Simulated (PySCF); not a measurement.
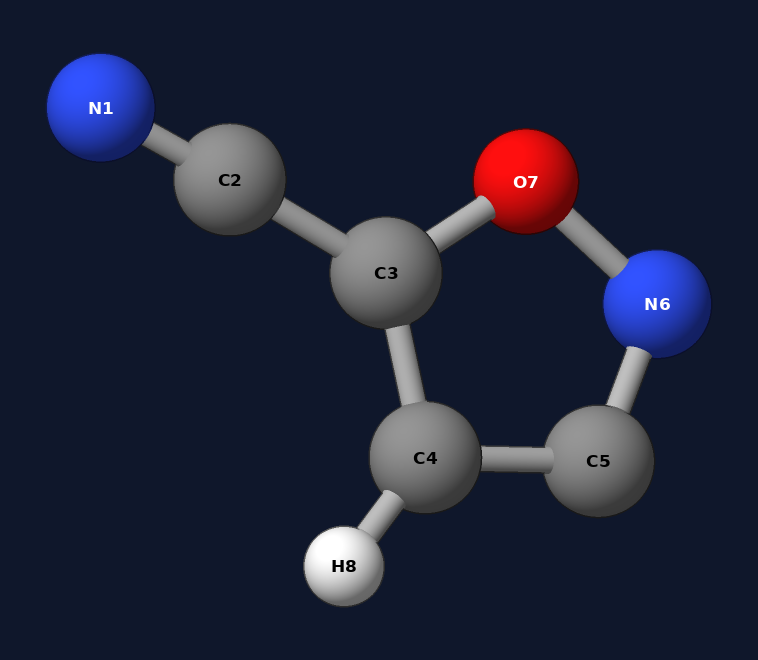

The questions are on Mulliken spin populations. State: neutral, doublet. The computed structure is the end point of a GFN2-xTB optimisation. No frequency run is at hand to confirm it as a minimum. Level of theory: UKS B3LYP, pcH-1 on C H N O, non-relativistic (PySCF 2.14.0).

Q: Which atom carries the largest spin population?

A: C5 (0.94 e).

Q: Which atom has the lowest spin population?

A: N6 (−0.04 e); a negative value comes from spin polarisation.

Give the Mulliken spin populations atom by atom.

| atom | value (e) |
| --- | --- |
| N1 | 0.03 |
| C2 | −0.02 |
| C3 | 0.04 |
| C4 | −0.02 |
| C5 | 0.94 |
| N6 | −0.04 |
| O7 | 0.07 |
| H8 | 0.00 |

Mulliken values depend strongly on the basis set.

Time and hardware: the PySCF run behind this (8 atoms in its input) took 37 s (wall time) on one thread (processor not recorded).
